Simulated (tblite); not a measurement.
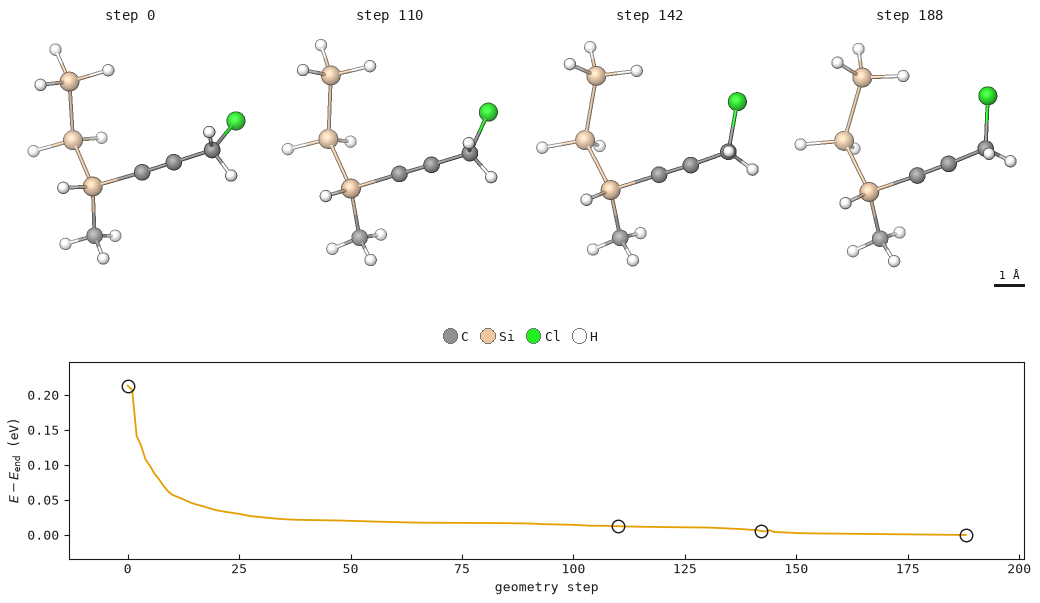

Frames of a relaxation of C4H11ClSi3, marked on the history of the run. The picture is a ball-and-stick view, seen at a tilt.

Theory: GFN2-xTB geometry optimisation, gas phase (tblite 0.8.0). 

### Describe the path.

The largest move after the best rigid fit is that of the Cl atom, 1.63 Å. By element the largest moves are Cl 1.63 Å, H 0.99 Å, Si 0.52 Å, C 0.25 Å. Near-neighbour distances that change, for instance: C–Si 1.852 → 1.905 Å, C–Cl 1.781 → 1.809 Å, C–Si 1.883 → 1.856 Å, Si–Si 2.302 → 2.329 Å. Bond angles that change, for instance: Si–Si–Si 105.6° → 116.6°, Si–Si–H 109.2° → 115.8°, H–Si–H 108.4° → 102.6°. Among other motions, groups turn about Si–Si by about 35°, Si–Si by about 25°. After 188 geometry steps the energy has fallen by 0.213 eV. From step 0 to 110: an H atom moves most (0.53 Å), energy −0.201 eV. From step 110 to 142: the Cl atom moves most (0.69 Å), energy −0.007 eV. From step 142 to 188: the Cl atom moves most (0.47 Å), energy −0.006 eV.

The GFN2-xTB geometry optimisation behind this (19 atoms in its input) took 5.2 s of wall time on one thread of Intel Xeon at 2.7 GHz, with a peak memory of 0.18 GiB. The host was shared, so the time is rough.
